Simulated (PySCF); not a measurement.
# C4H7FSeSi: what the fields show

```yaml
atoms:
  - { symbol: C, position_ang: [-0.1408, 2.1165, 0.5939] }
  - { symbol: C, position_ang: [-0.2451, 0.6992, 0.1657] }
  - { symbol: C, position_ang: [-0.7336, 0.1866, -0.9697] }
  - { symbol: C, position_ang: [-0.6202, -1.3029, -0.8285] }
  - { symbol: F, position_ang: [0.2111, -1.8818, -1.7805] }
  - { symbol: Si, position_ang: [0.2086, -0.9962, 0.9047] }
  - { symbol: Se, position_ang: [2.3874, -1.6426, 0.8845] }
  - { symbol: H, position_ang: [0.8988, 2.3650, 0.8034] }
  - { symbol: H, position_ang: [-0.7089, 2.2758, 1.5098] }
  - { symbol: H, position_ang: [-0.5176, 2.7843, -0.1781] }
  - { symbol: H, position_ang: [-1.1272, 0.6958, -1.8346] }
  - { symbol: H, position_ang: [-1.5659, -1.8440, -0.8951] }
  - { symbol: H, position_ang: [-0.4371, -1.4931, 2.1145] }
  - { symbol: H, position_ang: [2.3899, -1.9628, -0.5121] }
```

Geometry: GFN2-xTB.

Computed with wB97X-D/def2-SVPD, SCF density, gas phase in PySCF 2.14.0.

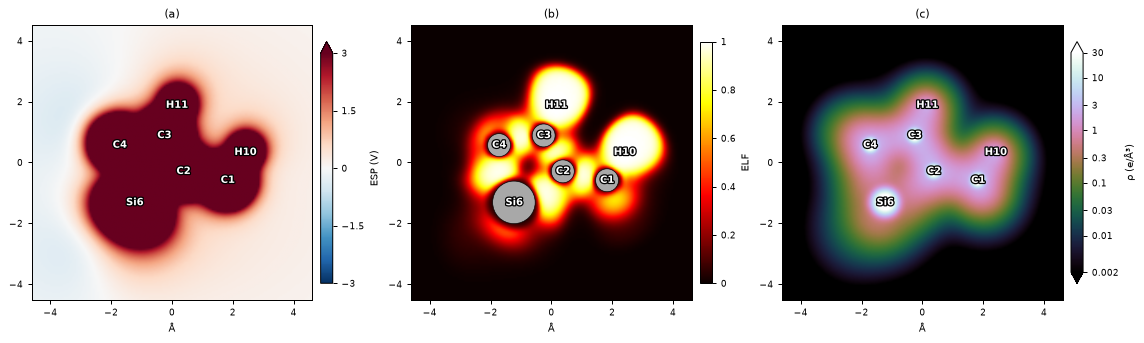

Figure 1. (a) electrostatic potential; (b) ELF; (c) total electron density on the plane of atoms C2, Si6 and C4. Grey discs cover the atomic cores in the ELF map.

What does the map show?

Answer.
- The section cuts through C, Si and H sites.
- C–C (1.34 Å): the density is about 2.3 e/Å³ at the midpoint; the ELF peaks at about 0.90 between the atoms: a short, multiple covalent bond.
- C–Si (1.90 Å): the density is about 0.89 e/Å³ at the midpoint; the ELF peaks at about 0.95 between the atoms: a covalent bond.
- C–H (1.08 Å): ρ at the midpoint is about 2 e/Å³; the ELF climbs to about 1 towards the hydrogen, as it does in any bond to H; a covalent bond by its length.
- C–C (1.48 Å): ρ is about 1.8 e/Å³ halfway; the ELF peaks at about 0.95 between the atoms (localised, covalent bonding).
- C–Si (1.95 Å): ρ is about 0.88 e/Å³ halfway; the ELF peaks at about 0.95 between the atoms (localised, covalent bonding).
- In this plane, outside the dense part of the molecule, the potential is most negative (−0.4 V) near F5, which lies off the plane.

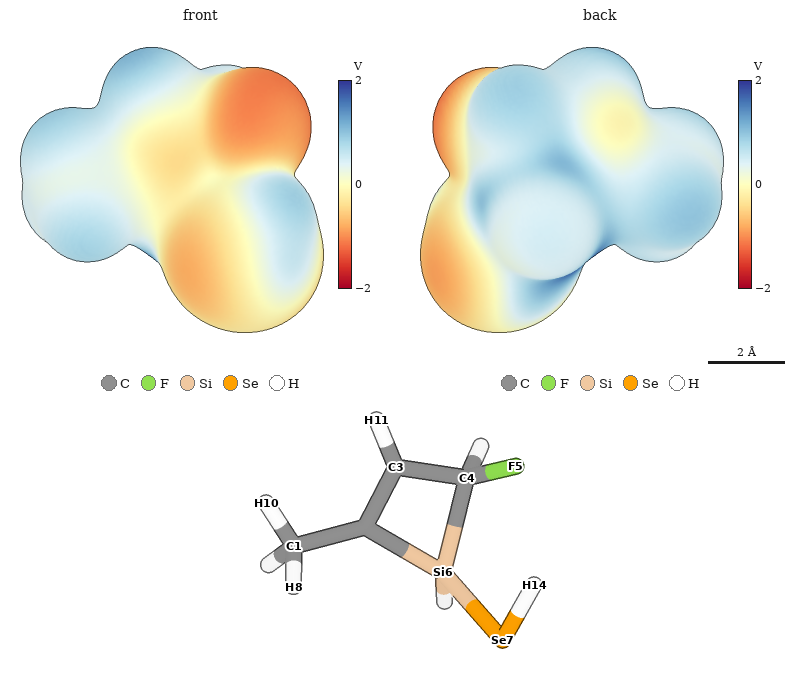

Figure 2. The molecular electrostatic potential painted on the density surface at 0.002 e/bohr³, seen from the front and from behind; the colour scale runs from red (negative) to blue (positive). The bare structure is drawn below in the same view.

Where is the surface potential most negative and most positive?

Answer. The most negative region (about −1.1 V, or −25 kcal/mol for a unit charge) lies over F5, the most positive (about +1.7 V, or +39 kcal/mol for a unit charge) over Si6.

The TDDFT wB97X-D/def2-SVPD run behind this (14 atoms in its input) took 1.9 min of wall time on one thread of Arm Neoverse N1, with a peak memory of 0.97 GiB. The host was shared with other jobs.
